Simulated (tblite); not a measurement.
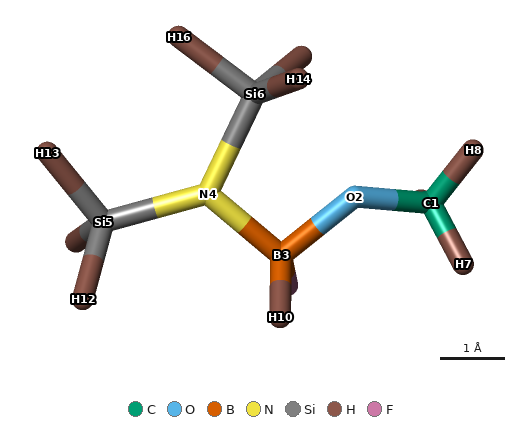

The structure (stick view, seen at a tilt; atoms are numbered from 1 in the order of the input).

**CH₁₀BFNOSi₂ (charge −1): frequency calculation**

- system: CH₁₀BFNOSi₂, charge −1
- method: GFN2-xTB harmonic vibrations, gas phase (tblite 0.8.0)

The program's output
```
mode    cm-1     km/mol
  1      33.9      3.84
  2      54.2      0.89
  3      70.1      0.30
  4      91.1      6.79
  5     129.7      2.23
  6     153.0     26.43
  7     194.6     10.89
  8     239.4     21.35
  9     312.8      2.10
 10     347.3      3.78
 11     400.8     14.74
 12     495.7      2.11
 13     569.7     22.99
 14     575.0     40.70
 15     601.6     30.30
 16     611.7    121.16
 17     665.6     55.89
 18     723.2     43.37
 19     791.1    435.54
 20     797.3    392.31
 21     824.3    145.05
 22     830.7    160.59
 23     851.6    342.37
 24     909.8    499.00
 25     927.3    201.76
 26     985.7    190.88
 27    1022.5    127.88
 28    1082.2    246.86
 29    1109.9    364.43
 30    1147.1     44.37
 31    1168.6    224.08
 32    1177.7    281.48
 33    1409.6     12.23
 34    1486.7      0.71
 35    1510.1      0.23
 36    1929.1    555.10
 37    2020.2    500.47
 38    2064.2    514.74
 39    2102.4    628.51
 40    2109.4    362.89
 41    2140.5    321.41
 42    2199.7    525.56
 43    2840.7    111.60
 44    2875.7     87.52
 45    2908.1    104.05
ZPE 284.063  H(298)-E 316.289  G(298)-E 189.462 kJ/mol  S 425.38 J/(mol K)
```

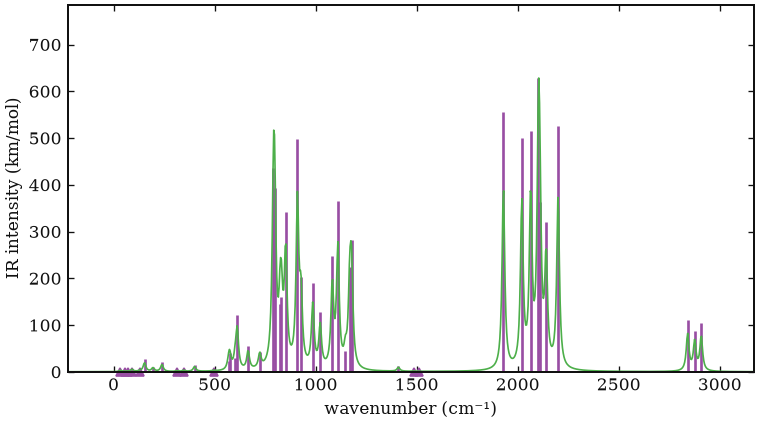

Harmonic infrared spectrum, unscaled: sticks (degenerate modes added up, dark ones marked on the axis) with a Lorentzian envelope of 16 cm⁻¹ full width, scaled to the tallest stick. 45 modes from 34 to 2908 cm⁻¹, none imaginary. The strongest line is at 2102 cm⁻¹ (629 km/mol).

This output came from the following input.

Input file
```
{"job": {"kind": "ir", "xc": "GFN2-xTB", "basis": "xTB"}, "charge": -1, "multiplicity": 1}
C      2.580757     0.318658     0.174027
O      1.308050    -0.115830     0.491788
B      0.449873    -0.792154    -0.542990
N     -0.904265    -0.237425    -0.144100
Si    -2.340841    -0.647413    -0.937433
Si    -0.565039     0.971976     1.045665
H      3.243308    -0.535023    -0.035449
H      2.982345     0.877380     1.028498
H      2.587219     0.972945    -0.709100
H      0.537457    -2.004442    -0.483124
H     -2.477668    -0.132967    -2.323799
H     -2.507786    -2.115790    -1.043750
H     -3.502356    -0.131059    -0.185927
H     -0.158794     0.487157     2.375522
H      0.175258     2.180451     0.634138
H     -1.928418     1.532542     1.312561
F      0.848804    -0.381508    -1.844107
```

The first line tells a small driver script what to run in tblite; the rest is the geometry in Å.

Run as:
```bash
OMP_NUM_THREADS=1 python <driver script> task.json out
```

Results in brief

| quantity | value |
| --- | --- |
| outcome | converged |
| total energy | −654.0581 eV |
| zero-point energy | 67.8920 kcal/mol |
| hardware | 1 CPU thread, shared host |
| peak memory | 0.32 GiB |

Cost: the GFN2-xTB harmonic vibrations run behind this (17 atoms in its input) took 0.41 s on one thread of AMD EPYC 9R45. The machine was shared with other jobs.
